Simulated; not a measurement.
**C₁₂H₁₄F₂W (triplet): density, localisation and related maps**

Input file:

```
crystal:
  periodic: [false, false, false]
  atoms:
    - {symbol: W, position_ang: [0.060312, -0.070915, 0.179262]}
    - {symbol: C, position_ang: [0.226125, -0.181873, 2.621981]}
    - {symbol: C, position_ang: [1.281139, 0.535860, 3.387768]}
    - {symbol: C, position_ang: [-1.045151, 0.349795, 2.244729]}
    - {symbol: C, position_ang: [-1.729852, -0.645285, 1.494575]}
    - {symbol: C, position_ang: [-0.870505, -1.779783, 1.368155]}
    - {symbol: C, position_ang: [0.332294, -1.484181, 2.076077]}
    - {symbol: H, position_ang: [2.021720, -0.167123, 3.791854]}
    - {symbol: H, position_ang: [0.840696, 1.103511, 4.219601]}
    - {symbol: H, position_ang: [1.803493, 1.240025, 2.720359]}
    - {symbol: H, position_ang: [-1.433703, 1.326930, 2.529116]}
    - {symbol: H, position_ang: [-2.744800, -0.569047, 1.108615]}
    - {symbol: H, position_ang: [-1.104455, -2.718582, 0.868962]}
    - {symbol: H, position_ang: [1.206371, -2.130400, 2.145279]}
    - {symbol: C, position_ang: [0.201078, 0.480512, -2.668176]}
    - {symbol: C, position_ang: [1.456463, 0.738011, -3.419907]}
    - {symbol: C, position_ang: [-0.518817, -0.706689, -2.626350]}
    - {symbol: C, position_ang: [-1.504617, -0.608935, -1.595416]}
    - {symbol: C, position_ang: [-1.524881, 0.747177, -1.115547]}
    - {symbol: C, position_ang: [-0.366926, 1.361164, -1.684010]}
    - {symbol: H, position_ang: [1.430201, 1.708843, -3.939864]}
    - {symbol: H, position_ang: [1.645680, -0.051149, -4.160021]}
    - {symbol: H, position_ang: [2.309824, 0.754049, -2.722126]}
    - {symbol: H, position_ang: [-0.255863, -1.618795, -3.160881]}
    - {symbol: H, position_ang: [-2.269122, -1.358302, -1.387670]}
    - {symbol: H, position_ang: [-2.342086, 1.254302, -0.601683]}
    - {symbol: H, position_ang: [-0.059031, 2.393372, -1.515726]}
    - {symbol: F, position_ang: [1.485583, 1.173419, 0.577273]}
    - {symbol: F, position_ang: [1.468820, -1.075902, -0.736210]}
basis:
  gaussian: {orbitals: def2-SVP, initial_orbitals: start.molden}
magnetization: {spin_polarized: true, initial_magnetization: 2}
hamiltonian: {xc: pbe0, dispersion: d4}
scf: {omitted_lower_state_checks: [starts]}
output: {orbitals: {seedname: orbitals}}
```

Command:

```sh
dft run in.yaml --threads 6 --pin off --events-out ev --progress --plain --max-ram 7833MiB
```

Geometry: PBE0-D4/def2-SVP; core potentials replace the inner electrons of W.

Level of theory: UKS PBE0-D4/def2-SVP.

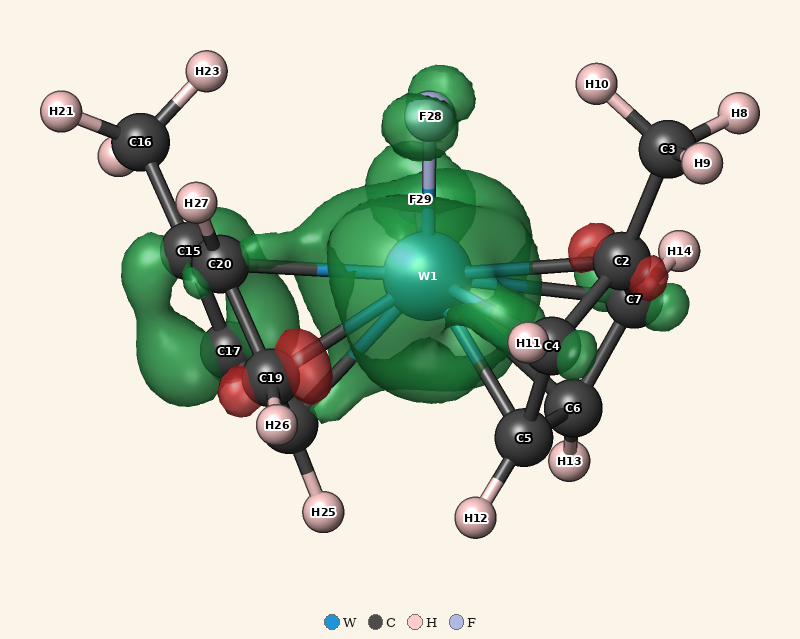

Figure 1. Isosurfaces of the spin density (α minus β) at +0.03 (green) and −0.03 e/Å³ (red), seen at a tilt.

**Describe the spin distribution.**

The unpaired spin (2 electrons) lies mostly on W1 (about 1.3), C17 (about 0.1) and F29 (about 0.1), in electrons by Hirshfeld's partition.

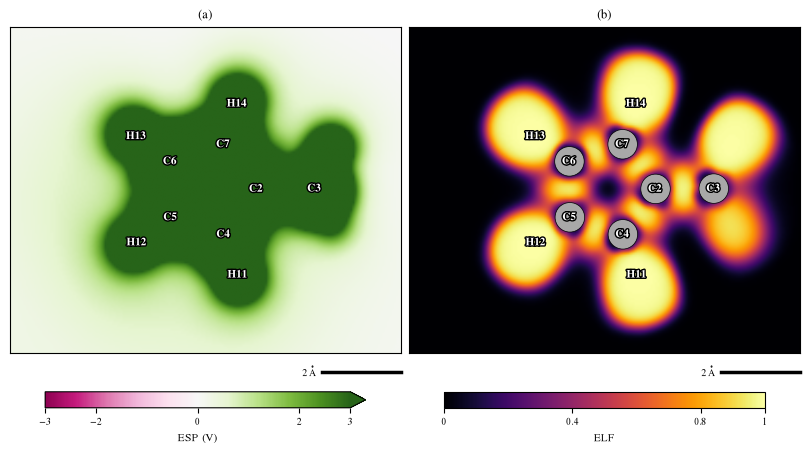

Figure 2. (a) electrostatic potential; (b) electron localisation function on the plane of atoms C5, C6 and C7. Grey discs cover the atomic cores in the ELF map.

**What does the map show?**

The section cuts through C and H sites. C–C (1.42 Å): the ELF peaks at about 0.95 between the atoms: a covalent bond. C–H (1.09 Å): the ELF climbs to about 1 towards the hydrogen, as it does in any bond to H; a covalent bond by its length. C–C (1.43 Å): the ELF peaks at about 0.95 between the atoms (a covalent bond). C–C (1.49 Å): the ELF peaks at about 0.95 between the atoms (a covalent bond). The potential has no marked negative region in this plane.

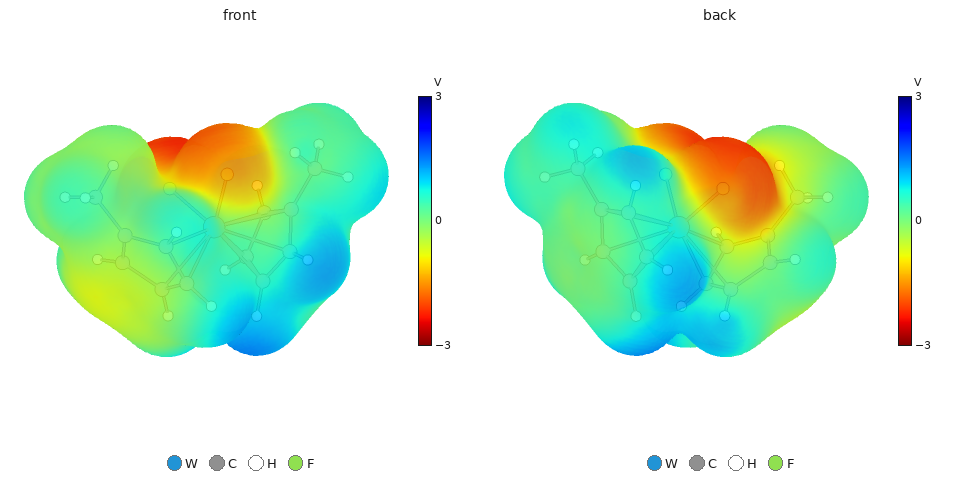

Figure 3. The molecular electrostatic potential painted on the density surface at 0.002 e/bohr³, seen from the front and from behind; the colour scale runs from red (negative) to blue (positive).

**Describe the electrostatic potential map.**

The most negative region (about −2.2 V) lies over W1 and F29, the most positive (about +1.4 V) over H12.

The PBE0-D4/def2-SVP single point behind this (29 atoms in its input) took 19 s of wall time on 6 threads of Intel Xeon 6975P-C. The host was shared, so the time is rough. The program was a development build.
